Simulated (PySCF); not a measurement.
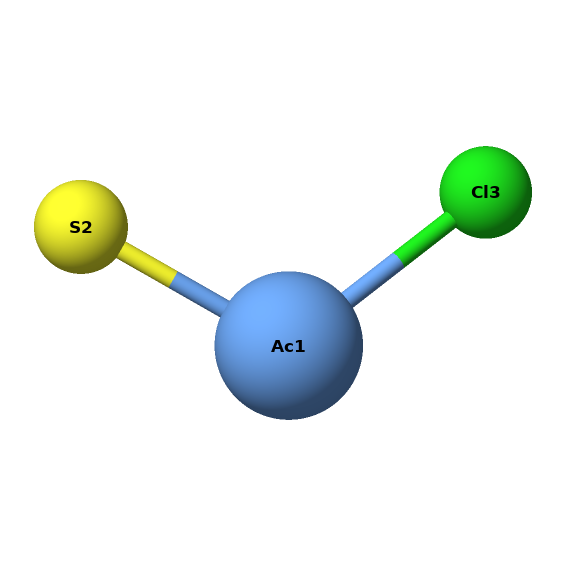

Every bond is drawn as one stick. Charge 0, singlet. The geometry was computed by an optimisation with B3LYP/RSC97/def2-SVP with core potentials. Method: B3LYP/RSC97/def2-SVP, core potentials on Ac (PySCF 2.14.0).

List the Mayer bond orders of Ac1–S2, Ac1–Cl3.

```csv
bond,Mayer order,length (Å)
Ac1–S2,2.55,2.511
Ac1–Cl3,1.27,2.704
```

The search tried a few shapes and spins; others may lie lower.

Cost: the PySCF run behind this (3 atoms in its input) took 60 s of wall time on 4 threads (processor not recorded).
